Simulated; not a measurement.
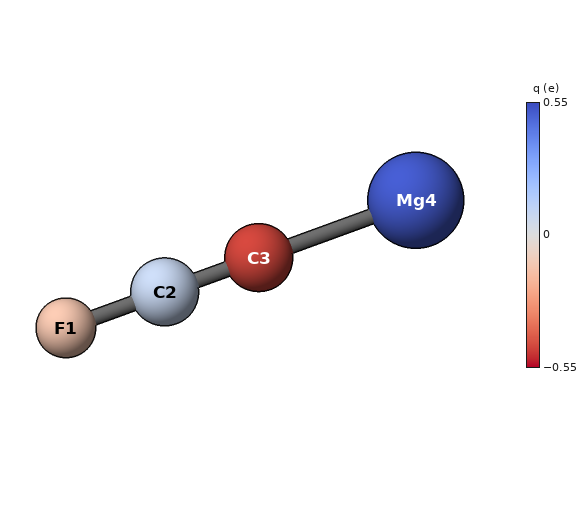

Atoms are coloured by their Mulliken charges. Charge 0, doublet. The geometry was computed by an optimisation with PBE0-D4/def2-TZVP. No frequency run is at hand to confirm it as a minimum. Level of theory: UKS PBE0-D4/def2-TZVP.

Which atom carries the highest charge (most positive or least negative)?

Answer. Mg4 (0.51 e).

And the lowest?

Answer. C3 (−0.46 e).

Give the Mulliken charges atom by atom.

```csv
atom,value (e)
F1,−0.13
C2,0.08
C3,−0.46
Mg4,0.51
```

Mulliken values depend strongly on the basis set and can even reverse the polarity of a bond.

Cost: the PBE0-D4/def2-TZVP run behind this (4 atoms in its input) took 25 s (wall time) on 2 threads of Arm Neoverse N1. The host was shared, and the program was a development build.
